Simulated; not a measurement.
Molecular dynamics, with input and output: GeNH6 (part 1 of 3)

- system: GeNH6, multiplicity 2
- method: UHF/def2-SVP

It belongs to a series of runs on one base structure; here: dynamics from the highest image of the converged band. Figures and captions count atoms from 1; the log counts them from 0 in places.

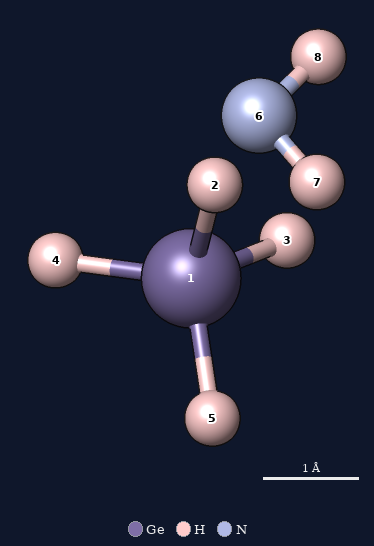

Figure 1. The structure as given in the input (ball-and-stick view, seen at an oblique angle; atoms are numbered from 1 in the order of the input). Sticks mark near contacts. Bond lengths as drawn: Ge–H 1.53 to 1.73 Å and H–N 1.01 Å.

### Input
```yaml
crystal:
  periodic: [false, false, false]
  atoms:
    - { symbol: Ge, position_ang: [-0.03751, 0.042058, 0.138541] }
    - { symbol: H, position_ang: [-0.266685, 0.228651, 1.844057] }
    - { symbol: H, position_ang: [1.46664, 0.036435, -0.178256] }
    - { symbol: H, position_ang: [-0.715102, 1.197081, -0.610758] }
    - { symbol: H, position_ang: [-0.646753, -1.295011, -0.311133] }
    - { symbol: "N", position_ang: [-0.242105, 0.190279, 3.214595] }
    - { symbol: H, position_ang: [-0.293396, -0.814527, 3.339677] }
    - { symbol: H, position_ang: [0.736511, 0.415035, 3.354677] }
magnetization:
  spin_polarized: true
  initial_magnetization: 1
basis:
  gaussian: { orbitals: def2-SVP }
hamiltonian:
  xc: hf
md:
  timestep: 0.5
  n_steps: 200
  ensemble: nve
  temperature: 300.0
  initial_velocities: maxwell_boltzmann
  seed: 8941
```

Launched with:
```bash
dft run input.yaml --threads 2 --pin off --max-ram 3072MiB --backend cpu --events-out ev --progress --plain --runs-dir out
```

### Log
```
Engine: dft, x86_64-unknown-linux-gnu
Functional definition: HF
  exchange = exact_x
  correlation = 0
837 factors; integrals over basis functions are off by at most 3.6e-4 eV
mean field evaluation 1: about -58036.5539 eV, gradient 2.0e1 eV
mean field evaluation 2: about -58036.5547 eV, gradient 2.0e1 eV
mean field evaluation 4: about -58038.9750 eV, gradient 2.7e0 eV
mean field evaluation 8: about -58039.1460 eV, gradient 1.7e-1 eV
mean field evaluation 16: about -58029.4078 eV, gradient 2.0e1 eV
mean field evaluation 32: about -58039.1458 eV, gradient 9.3e-2 eV
mean field -58039.14752142 eV, -2132.8993310651 hartree, gradient 1.5e-5 eV, S^2 0.794639; 0 other end points of the search recorded, 0 dependent functions left out
the calculation of the forces begins
reference -58039.14752142 eV, -2132.8993310651 hartree; 23, 22 occupied and 53, 54 virtual orbitals, 837 factors
md step     0: t =     0.00 fs  T =   300.0 K  F+E_penalty+E_count = -58039.14752142 eV  E_kin = 0.232668 eV  conserved = -58038.91485342 eV  (60 SCF iters)
these checks for a lower state are left out or cut short: starts, cluster_reference, orbital_swaps, neighbouring_geometries, increment
837 factors; integrals over basis functions are off by at most 3.7e-4 eV
mean field -58039.14026523 eV, -2132.8990644051 hartree, gradient 2.8e-5 eV, S^2 0.794702; 0 other end points of the search recorded, 0 dependent functions left out
the calculation of the forces begins
reference -58039.14026523 eV, -2132.8990644051 hartree; 23, 22 occupied and 53, 54 virtual orbitals, 837 factors
md step     1: t =     0.50 fs  T =   290.8 K  F+E_penalty+E_count = -58039.14026523 eV  E_kin = 0.225548 eV  conserved = -58038.91471682 eV  (30 SCF iters)
[... from here on the SCF iterations and repeated set-up lines of each step are left out, up to the last step ...]
md step     2: t =     1.00 fs  T =   266.3 K  F+E_penalty+E_count = -58039.12077797 eV  E_kin = 0.206509 eV  conserved = -58038.91426877 eV  (30 SCF iters)
md step     3: t =     1.50 fs  T =   235.2 K  F+E_penalty+E_count = -58039.09611130 eV  E_kin = 0.182414 eV  conserved = -58038.91369692 eV  (30 SCF iters)
md step     4: t =     2.00 fs  T =   208.6 K  F+E_penalty+E_count = -58039.07509787 eV  E_kin = 0.161802 eV  conserved = -58038.91329627 eV  (31 SCF iters)
md step     5: t =     2.50 fs  T =   194.2 K  F+E_penalty+E_count = -58039.06389632 eV  E_kin = 0.150624 eV  conserved = -58038.91327198 eV  (30 SCF iters)
md step     6: t =     3.00 fs  T =   192.6 K  F+E_penalty+E_count = -58039.06293910 eV  E_kin = 0.149358 eV  conserved = -58038.91358126 eV  (31 SCF iters)
md step     7: t =     3.50 fs  T =   198.0 K  F+E_penalty+E_count = -58039.06754666 eV  E_kin = 0.153569 eV  conserved = -58038.91397795 eV  (32 SCF iters)
md step     8: t =     4.00 fs  T =   202.9 K  F+E_penalty+E_count = -58039.07155405 eV  E_kin = 0.157338 eV  conserved = -58038.91421563 eV  (32 SCF iters)
md step     9: t =     4.50 fs  T =   202.3 K  F+E_penalty+E_count = -58039.07108053 eV  E_kin = 0.156886 eV  conserved = -58038.91419479 eV  (32 SCF iters)
md step    10: t =     5.00 fs  T =   196.3 K  F+E_penalty+E_count = -58039.06617989 eV  E_kin = 0.152210 eV  conserved = -58038.91396987 eV  (32 SCF iters)
md step    11: t =     5.50 fs  T =   188.9 K  F+E_penalty+E_count = -58039.06013766 eV  E_kin = 0.146467 eV  conserved = -58038.91367032 eV  (31 SCF iters)
md step    12: t =     6.00 fs  T =   185.8 K  F+E_penalty+E_count = -58039.05752289 eV  E_kin = 0.144100 eV  conserved = -58038.91342256 eV  (32 SCF iters)
md step    13: t =     6.50 fs  T =   192.0 K  F+E_penalty+E_count = -58039.06218544 eV  E_kin = 0.148871 eV  conserved = -58038.91331421 eV  (31 SCF iters)
md step    14: t =     7.00 fs  T =   209.5 K  F+E_penalty+E_count = -58039.07585786 eV  E_kin = 0.162481 eV  conserved = -58038.91337703 eV  (32 SCF iters)
md step    15: t =     7.50 fs  T =   237.3 K  F+E_penalty+E_count = -58039.09760780 eV  E_kin = 0.184015 eV  conserved = -58038.91359246 eV  (31 SCF iters)
md step    16: t =     8.00 fs  T =   271.1 K  F+E_penalty+E_count = -58039.12414700 eV  E_kin = 0.210255 eV  conserved = -58038.91389182 eV  (30 SCF iters)
md step    17: t =     8.50 fs  T =   305.3 K  F+E_penalty+E_count = -58039.15097385 eV  E_kin = 0.236812 eV  conserved = -58038.91416163 eV  (32 SCF iters)
md step    18: t =     9.00 fs  T =   335.2 K  F+E_penalty+E_count = -58039.17422282 eV  E_kin = 0.259956 eV  conserved = -58038.91426731 eV  (31 SCF iters)
md step    19: t =     9.50 fs  T =   359.3 K  F+E_penalty+E_count = -58039.19278910 eV  E_kin = 0.278676 eV  conserved = -58038.91411265 eV  (31 SCF iters)
md step    20: t =    10.00 fs  T =   381.7 K  F+E_penalty+E_count = -58039.20976290 eV  E_kin = 0.296032 eV  conserved = -58038.91373072 eV  (31 SCF iters)
md step    21: t =    10.50 fs  T =   410.6 K  F+E_penalty+E_count = -58039.23181191 eV  E_kin = 0.318466 eV  conserved = -58038.91334550 eV  (31 SCF iters)
md step    22: t =    11.00 fs  T =   454.4 K  F+E_penalty+E_count = -58039.26569548 eV  E_kin = 0.352392 eV  conserved = -58038.91330340 eV  (31 SCF iters)
md step    23: t =    11.50 fs  T =   514.7 K  F+E_penalty+E_count = -58039.31304648 eV  E_kin = 0.399191 eV  conserved = -58038.91385570 eV  (31 SCF iters)
md step    24: t =    12.00 fs  T =   582.5 K  F+E_penalty+E_count = -58039.36668781 eV  E_kin = 0.451755 eV  conserved = -58038.91493303 eV  (31 SCF iters)
md step    25: t =    12.50 fs  T =   639.0 K  F+E_penalty+E_count = -58039.41169396 eV  E_kin = 0.495561 eV  conserved = -58038.91613253 eV  (31 SCF iters)
md step    26: t =    13.00 fs  T =   663.4 K  F+E_penalty+E_count = -58039.43145437 eV  E_kin = 0.514543 eV  conserved = -58038.91691135 eV  (31 SCF iters)
md step    27: t =    13.50 fs  T =   643.4 K  F+E_penalty+E_count = -58039.41586648 eV  E_kin = 0.499028 eV  conserved = -58038.91683827 eV  (31 SCF iters)
md step    28: t =    14.00 fs  T =   582.8 K  F+E_penalty+E_count = -58039.36778030 eV  E_kin = 0.451983 eV  conserved = -58038.91579700 eV  (30 SCF iters)
md step    29: t =    14.50 fs  T =   503.4 K  F+E_penalty+E_count = -58039.30451340 eV  E_kin = 0.390402 eV  conserved = -58038.91411112 eV  (30 SCF iters)
md step    30: t =    15.00 fs  T =   438.6 K  F+E_penalty+E_count = -58039.25264922 eV  E_kin = 0.340148 eV  conserved = -58038.91250134 eV  (31 SCF iters)
md step    31: t =    15.50 fs  T =   419.4 K  F+E_penalty+E_count = -58039.23705986 eV  E_kin = 0.325306 eV  conserved = -58038.91175364 eV  (32 SCF iters)
md step    32: t =    16.00 fs  T =   460.3 K  F+E_penalty+E_count = -58039.26920646 eV  E_kin = 0.356975 eV  conserved = -58038.91223182 eV  (32 SCF iters)
md step    33: t =    16.50 fs  T =   552.0 K  F+E_penalty+E_count = -58039.34174806 eV  E_kin = 0.428107 eV  conserved = -58038.91364089 eV  (32 SCF iters)
md step    34: t =    17.00 fs  T =   667.2 K  F+E_penalty+E_count = -58039.43277520 eV  E_kin = 0.517492 eV  conserved = -58038.91528286 eV  (31 SCF iters)
md step    35: t =    17.50 fs  T =   773.2 K  F+E_penalty+E_count = -58039.51615775 eV  E_kin = 0.599641 eV  conserved = -58038.91651685 eV  (32 SCF iters)
md step    36: t =    18.00 fs  T =   843.8 K  F+E_penalty+E_count = -58039.57142044 eV  E_kin = 0.654397 eV  conserved = -58038.91702295 eV  (32 SCF iters)
md step    37: t =    18.50 fs  T =   866.9 K  F+E_penalty+E_count = -58039.58909051 eV  E_kin = 0.672308 eV  conserved = -58038.91678214 eV  (49 SCF iters)
md step    38: t =    19.00 fs  T =   845.1 K  F+E_penalty+E_count = -58039.57140153 eV  E_kin = 0.655431 eV  conserved = -58038.91597024 eV  (33 SCF iters)
md step    39: t =    19.50 fs  T =   792.8 K  F+E_penalty+E_count = -58039.52976945 eV  E_kin = 0.614881 eV  conserved = -58038.91488804 eV  (33 SCF iters)
md step    40: t =    20.00 fs  T =   730.1 K  F+E_penalty+E_count = -58039.48012768 eV  E_kin = 0.566222 eV  conserved = -58038.91390605 eV  (33 SCF iters)
md step    41: t =    20.50 fs  T =   675.4 K  F+E_penalty+E_count = -58039.43718096 eV  E_kin = 0.523851 eV  conserved = -58038.91332954 eV  (33 SCF iters)
md step    42: t =    21.00 fs  T =   640.1 K  F+E_penalty+E_count = -58039.40966334 eV  E_kin = 0.496415 eV  conserved = -58038.91324788 eV  (33 SCF iters)
md step    43: t =    21.50 fs  T =   625.9 K  F+E_penalty+E_count = -58039.39890800 eV  E_kin = 0.485414 eV  conserved = -58038.91349378 eV  (32 SCF iters)
md step    44: t =    22.00 fs  T =   628.5 K  F+E_penalty+E_count = -58039.40121906 eV  E_kin = 0.487426 eV  conserved = -58038.91379338 eV  (32 SCF iters)
md step    45: t =    22.50 fs  T =   642.1 K  F+E_penalty+E_count = -58039.41194208 eV  E_kin = 0.497992 eV  conserved = -58038.91394991 eV  (31 SCF iters)
md step    46: t =    23.00 fs  T =   663.5 K  F+E_penalty+E_count = -58039.42851552 eV  E_kin = 0.514592 eV  conserved = -58038.91392304 eV  (34 SCF iters)
md step    47: t =    23.50 fs  T =   693.0 K  F+E_penalty+E_count = -58039.45122242 eV  E_kin = 0.537429 eV  conserved = -58038.91379304 eV  (33 SCF iters)
md step    48: t =    24.00 fs  T =   732.8 K  F+E_penalty+E_count = -58039.48205205 eV  E_kin = 0.568364 eV  conserved = -58038.91368760 eV  (33 SCF iters)
md step    49: t =    24.50 fs  T =   785.3 K  F+E_penalty+E_count = -58039.52274640 eV  E_kin = 0.609022 eV  conserved = -58038.91372465 eV  (33 SCF iters)
md step    50: t =    25.00 fs  T =   849.6 K  F+E_penalty+E_count = -58039.57293066 eV  E_kin = 0.658945 eV  conserved = -58038.91398531 eV  (32 SCF iters)
md step    51: t =    25.50 fs  T =   921.1 K  F+E_penalty+E_count = -58039.62882880 eV  E_kin = 0.714332 eV  conserved = -58038.91449640 eV  (32 SCF iters)
md step    52: t =    26.00 fs  T =   989.8 K  F+E_penalty+E_count = -58039.68287817 eV  E_kin = 0.767665 eV  conserved = -58038.91521278 eV  (32 SCF iters)
md step    53: t =    26.50 fs  T =  1042.6 K  F+E_penalty+E_count = -58039.72456315 eV  E_kin = 0.808577 eV  conserved = -58038.91598579 eV  (32 SCF iters)
md step    54: t =    27.00 fs  T =  1065.4 K  F+E_penalty+E_count = -58039.74285034 eV  E_kin = 0.826296 eV  conserved = -58038.91655403 eV  (32 SCF iters)
md step    55: t =    27.50 fs  T =  1049.2 K  F+E_penalty+E_count = -58039.73027578 eV  E_kin = 0.813681 eV  conserved = -58038.91659507 eV  (32 SCF iters)
md step    56: t =    28.00 fs  T =   995.3 K  F+E_penalty+E_count = -58039.68775966 eV  E_kin = 0.771882 eV  conserved = -58038.91587763 eV  (32 SCF iters)
md step    57: t =    28.50 fs  T =   919.7 K  F+E_penalty+E_count = -58039.62775108 eV  E_kin = 0.713264 eV  conserved = -58038.91448672 eV  (31 SCF iters)
md step    58: t =    29.00 fs  T =   850.4 K  F+E_penalty+E_count = -58039.57248002 eV  E_kin = 0.659535 eV  conserved = -58038.91294499 eV  (31 SCF iters)
md step    59: t =    29.50 fs  T =   817.2 K  F+E_penalty+E_count = -58039.54583055 eV  E_kin = 0.633816 eV  conserved = -58038.91201452 eV  (31 SCF iters)
md step    60: t =    30.00 fs  T =   837.8 K  F+E_penalty+E_count = -58039.56197698 eV  E_kin = 0.649769 eV  conserved = -58038.91220784 eV  (31 SCF iters)
md step    61: t =    30.50 fs  T =   908.3 K  F+E_penalty+E_count = -58039.61786887 eV  E_kin = 0.704463 eV  conserved = -58038.91340572 eV  (32 SCF iters)
md step    62: t =    31.00 fs  T =  1005.7 K  F+E_penalty+E_count = -58039.69496128 eV  E_kin = 0.780001 eV  conserved = -58038.91496053 eV  (31 SCF iters)
md step    63: t =    31.50 fs  T =  1099.3 K  F+E_penalty+E_count = -58039.76875581 eV  E_kin = 0.852591 eV  conserved = -58038.91616494 eV  (31 SCF iters)
md step    64: t =    32.00 fs  T =  1164.1 K  F+E_penalty+E_count = -58039.81948453 eV  E_kin = 0.902843 eV  conserved = -58038.91664172 eV  (32 SCF iters)
md step    65: t =    32.50 fs  T =  1188.5 K  F+E_penalty+E_count = -58039.83816143 eV  E_kin = 0.921751 eV  conserved = -58038.91641089 eV  (32 SCF iters)
md step    66: t =    33.00 fs  T =  1174.6 K  F+E_penalty+E_count = -58039.82673260 eV  E_kin = 0.911006 eV  conserved = -58038.91572633 eV  (31 SCF iters)
md step    67: t =    33.50 fs  T =  1134.1 K  F+E_penalty+E_count = -58039.79447025 eV  E_kin = 0.879576 eV  conserved = -58038.91489473 eV  (32 SCF iters)
md step    68: t =    34.00 fs  T =  1082.0 K  F+E_penalty+E_count = -58039.75335032 eV  E_kin = 0.839189 eV  conserved = -58038.91416111 eV  (41 SCF iters)
md step    69: t =    34.50 fs  T =  1032.2 K  F+E_penalty+E_count = -58039.71420950 eV  E_kin = 0.800540 eV  conserved = -58038.91366920 eV  (32 SCF iters)
md step    70: t =    35.00 fs  T =   994.0 K  F+E_penalty+E_count = -58039.68437236 eV  E_kin = 0.770903 eV  conserved = -58038.91346929 eV  (32 SCF iters)
md step    71: t =    35.50 fs  T =   971.3 K  F+E_penalty+E_count = -58039.66678965 eV  E_kin = 0.753264 eV  conserved = -58038.91352580 eV  (32 SCF iters)
md step    72: t =    36.00 fs  T =   963.0 K  F+E_penalty+E_count = -58039.66055654 eV  E_kin = 0.746826 eV  conserved = -58038.91373090 eV  (32 SCF iters)
md step    73: t =    36.50 fs  T =   965.3 K  F+E_penalty+E_count = -58039.66257833 eV  E_kin = 0.748645 eV  conserved = -58038.91393340 eV  (32 SCF iters)
md step    74: t =    37.00 fs  T =   974.7 K  F+E_penalty+E_count = -58039.66991153 eV  E_kin = 0.755921 eV  conserved = -58038.91399043 eV  (32 SCF iters)
md step    75: t =    37.50 fs  T =   990.3 K  F+E_penalty+E_count = -58039.68187646 eV  E_kin = 0.768021 eV  conserved = -58038.91385516 eV  (32 SCF iters)
md step    76: t =    38.00 fs  T =  1014.8 K  F+E_penalty+E_count = -58039.70066089 eV  E_kin = 0.787025 eV  conserved = -58038.91363558 eV  (32 SCF iters)
md step    77: t =    38.50 fs  T =  1052.2 K  F+E_penalty+E_count = -58039.72961061 eV  E_kin = 0.816060 eV  conserved = -58038.91355019 eV  (32 SCF iters)
md step    78: t =    39.00 fs  T =  1103.9 K  F+E_penalty+E_count = -58039.76995231 eV  E_kin = 0.856179 eV  conserved = -58038.91377291 eV  (32 SCF iters)
md step    79: t =    39.50 fs  T =  1165.5 K  F+E_penalty+E_count = -58039.81823136 eV  E_kin = 0.903935 eV  conserved = -58038.91429614 eV  (32 SCF iters)
md step    80: t =    40.00 fs  T =  1226.9 K  F+E_penalty+E_count = -58039.86644189 eV  E_kin = 0.951496 eV  conserved = -58038.91494551 eV  (32 SCF iters)
md step    81: t =    40.50 fs  T =  1275.4 K  F+E_penalty+E_count = -58039.90467333 eV  E_kin = 0.989161 eV  conserved = -58038.91551184 eV  (31 SCF iters)
md step    82: t =    41.00 fs  T =  1300.4 K  F+E_penalty+E_count = -58039.92437696 eV  E_kin = 1.008516 eV  conserved = -58038.91586057 eV  (31 SCF iters)
md step    83: t =    41.50 fs  T =  1295.4 K  F+E_penalty+E_count = -58039.92061555 eV  E_kin = 1.004682 eV  conserved = -58038.91593400 eV  (31 SCF iters)
md step    84: t =    42.00 fs  T =  1260.2 K  F+E_penalty+E_count = -58039.89308125 eV  E_kin = 0.977376 eV  conserved = -58038.91570559 eV  (31 SCF iters)
md step    85: t =    42.50 fs  T =  1200.8 K  F+E_penalty+E_count = -58039.84648284 eV  E_kin = 0.931322 eV  conserved = -58038.91516066 eV  (31 SCF iters)
md step    86: t =    43.00 fs  T =  1129.8 K  F+E_penalty+E_count = -58039.79056458 eV  E_kin = 0.876231 eV  conserved = -58038.91433359 eV  (31 SCF iters)
md step    87: t =    43.50 fs  T =  1064.7 K  F+E_penalty+E_count = -58039.73914063 eV  E_kin = 0.825731 eV  conserved = -58038.91340938 eV  (31 SCF iters)
md step    88: t =    44.00 fs  T =  1024.1 K  F+E_penalty+E_count = -58039.70701155 eV  E_kin = 0.794285 eV  conserved = -58038.91272628 eV  (31 SCF iters)
md step    89: t =    44.50 fs  T =  1021.4 K  F+E_penalty+E_count = -58039.70478221 eV  E_kin = 0.792146 eV  conserved = -58038.91263590 eV  (31 SCF iters)
```

The run behind this (8 atoms in its input) needed 3 min on 2 threads of Intel Xeon Platinum 8488C (Sapphire Rapids), with a peak memory of 0.21 GiB. The host was shared, and the program was a development build.
